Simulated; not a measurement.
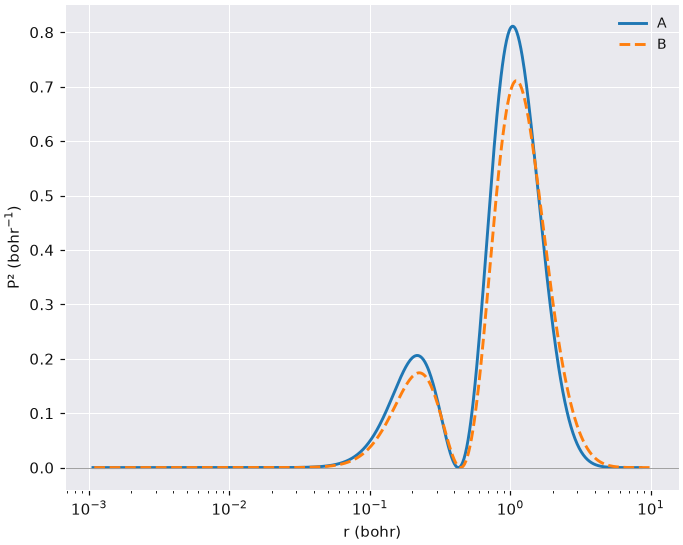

Two nuclei with the same 46 electrons, [Kr] 4d10, were computed: Ag⁺; Pd. Level of theory: scalar-relativistic Kohn-Sham, LB94 model potential, spin-polarised, spherical densities, finite nucleus. Computed with the in-house radial solver.

The plot shows P² of the 4d up orbital in both runs (large components where relativistic).

Assign A and B.

Answer. A is Ag⁺ (⟨r⟩ = 1.38 bohr, eigenvalue −22.8 eV); B is Pd (⟨r⟩ = 1.55 bohr, eigenvalue −9.70 eV). The larger nuclear charge pulls the orbital in.

Two timed runs behind this took 10 s of wall time each, on one thread (processor not recorded).
